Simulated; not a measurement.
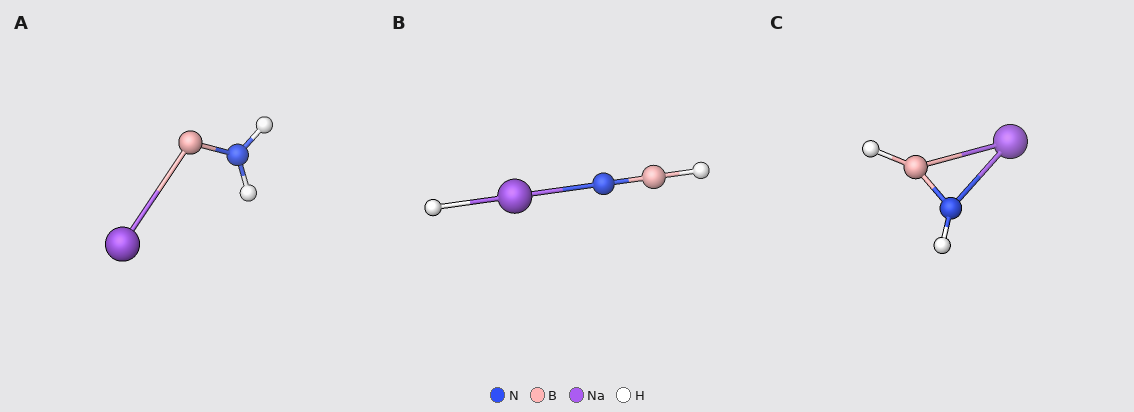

3 stationary structures of one formula. The species has charge −1 and is a spin singlet. Geometries: PBE0-D4/def2-TZVPD. Electronic energies: r2SCAN-D4/def2-TZVPPD, without zero-point energy. No frequency run is at hand to confirm each as a minimum.

### Which is lowest in energy, and by how much?

B is lowest (C∞v); C lies 0.915 eV above it (Cs), A lies 2.075 eV above it (Cs).

Cost: 3 timed runs behind this (r2SCAN-D4/def2-TZVPPD; inputs of 5 atoms) took 2.9 to 4.8 s of wall time each, on 2 threads of Arm Neoverse V1. The hosts were shared with other jobs. The program was a development build.
